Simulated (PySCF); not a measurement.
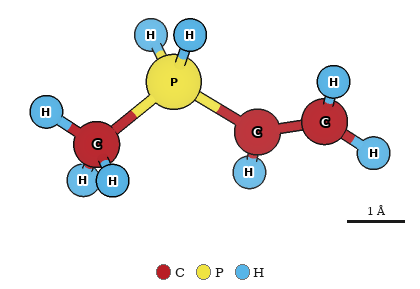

Fig. 1: The input geometry (ball-and-stick view, seen at a tilt).

**C3H8P (charge +1): excited-state calculation**

C3H8P, charge +1, computed with TDDFT PBE0/def2-SVPD, vertical, gas phase, core orbitals frozen in the response (PySCF 2.14.0).

The geometry comes from this level: GFN2-xTB. It belongs to a series of runs on one base structure; here: nBu replaced by vinyl.

## The input
```
{"job": {"kind": "uv", "xc": "PBE0", "basis": "def2-SVPD", "nstates": 8, "ntriplets": 3}, "charge": 1, "multiplicity": 1}
C      2.115543    -0.609937    -0.197073
C      1.006891    -0.390497     0.499358
P     -0.633538    -0.443831    -0.214346
C     -1.567284     1.066804     0.089661
H      3.085212    -0.565937     0.272352
H      2.107520    -0.839615    -1.251313
H      1.032816    -0.159358     1.558993
H     -1.335353    -1.506527     0.310707
H     -0.537285    -0.689495    -1.563898
H     -2.567207     0.986065    -0.339881
H     -1.050599     1.918962    -0.356385
H     -1.655518     1.232680     1.165799
```

The first line tells a small driver script what to run in PySCF; the rest is the geometry in Å.

Run on 1 CPU thread, shared host.

Launch command:
```bash
OMP_NUM_THREADS=1 python <driver script> task.json out
```

## Output
```
coarse grid: 9848 points
cycle   1  E = -459.6523265311  dE =  5.358e-01  |g| = 3.286e-01  |ddm| = 4.332e+00
cycle   2  E = -459.6472846454  dE =  5.042e-03  |g| = 3.580e-01  |ddm| = 1.194e+00
cycle   3  E = -459.6835507397  dE = -3.627e-02  |g| = 5.742e-02  |ddm| = 6.196e-01
cycle   4  E = -459.6841928060  dE = -6.421e-04  |g| = 2.932e-02  |ddm| = 9.163e-02
cycle   5  E = -459.6844123939  dE = -2.196e-04  |g| = 3.946e-03  |ddm| = 4.158e-02
cycle   6  E = -459.6844169900  dE = -4.596e-06  |g| = 7.225e-04  |ddm| = 8.205e-03
final grid: 88528 points
cycle   7  E = -459.7394183672  dE = -1.775e-05  |g| = 6.730e-03  |ddm| = 6.740e-02
cycle   8  E = -459.7394163477  dE =  2.020e-06  |g| = 7.271e-03  |ddm| = 1.760e-02
cycle   9  E = -459.7394305378  dE = -1.419e-05  |g| = 2.137e-04  |ddm| = 9.520e-03
cycle  10  E = -459.7394305500  dE = -1.225e-08  |g| = 1.104e-04  |ddm| = 5.709e-04
cycle  11  E = -459.7394305527  dE = -2.711e-09  |g| = 4.949e-05  |ddm| = 1.899e-04
cycle  12  E = -459.7394305534  dE = -6.524e-10  |g| = 7.854e-06  |ddm| = 7.866e-05
```

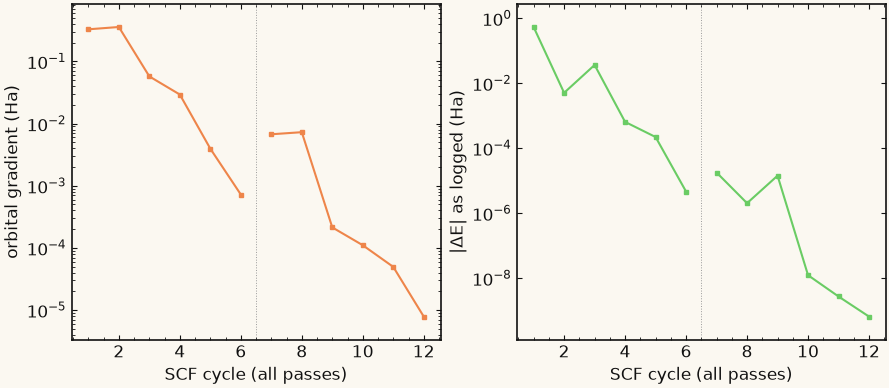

Fig. 2: Convergence of the self-consistent field: orbital gradient and size of the energy change against the SCF cycle. The dotted line marks the change from a coarse to the final integration grid. The first 6 cycles use a coarse grid, the final grid takes over at cycle 7, and the field converges after 12 cycles in all.

```
converged SCF energy = -459.7394305534

Static polarisability (au): isotropic 54.958, principal 44.339 48.021 72.515

Singlet excitations
state   eV       nm        f      main configurations
  1   7.3026    169.8   0.41006   H->L 0.91
  2   7.4850    165.6   0.00117   H-1->L 0.91
  3   7.6999    161.0   0.02217   H->L+1 0.48, H->L+2 0.42
  4   7.7627    159.7   0.00097   H->L+2 0.48, H->L+1 0.46
  5   8.4806    146.2   0.03758   H->L+3 0.89
  6   8.6930    142.6   0.00074   H->L+4 0.96
  7   9.0652    136.8   0.00189   H-2->L 0.47, H-4->L 0.38, H-5->L 0.08
  8   9.4268    131.5   0.00105   H-4->L 0.38, H-2->L 0.36, H->L+5 0.11

Triplet excitations (Tamm-Dancoff, eV): 4.2839 6.8832 7.4144
```

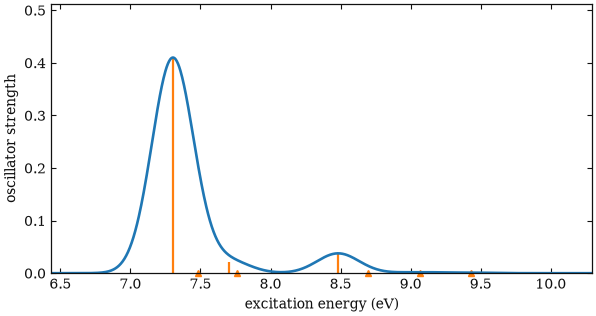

Fig. 3: Computed excitations as sticks (degenerate states added up, dark ones marked on the axis), with a Gaussian envelope of 0.35 eV full width at half maximum, scaled to the tallest. Of the 8 states the lowest lies at 7.30 eV (f = 0.410); the strongest line is at 7.30 eV, or 170 nm (f = 0.410).

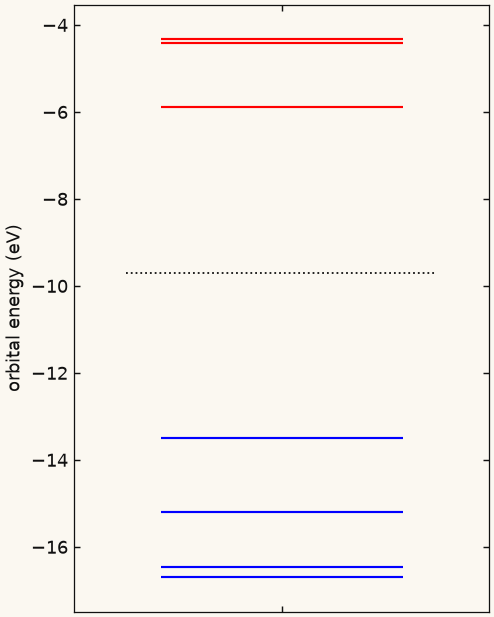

Fig. 4: Orbital energies near the frontier; the dotted line parts filled from empty levels, and levels within 0.02 eV of each other stand side by side. Highest filled −13.51 eV, lowest empty −5.90 eV, 7.61 eV apart.

## Results in brief

```json
{"quantity": "outcome", "value": "converged"}
{"quantity": "total energy", "value": "−459.739431 hartree"}
{"quantity": "HOMO", "value": "−13.51 eV"}
{"quantity": "LUMO", "value": "−5.90 eV"}
{"quantity": "mean polarisability", "value": "54.96 a.u."}
{"quantity": "lowest singlet excitation", "value": "7.30 eV"}
{"quantity": "wall time", "value": "18 s"}
{"quantity": "peak memory", "value": "0.6 GiB"}
```

Hardware: one thread of Arm Neoverse N1. The machine was shared with other jobs.
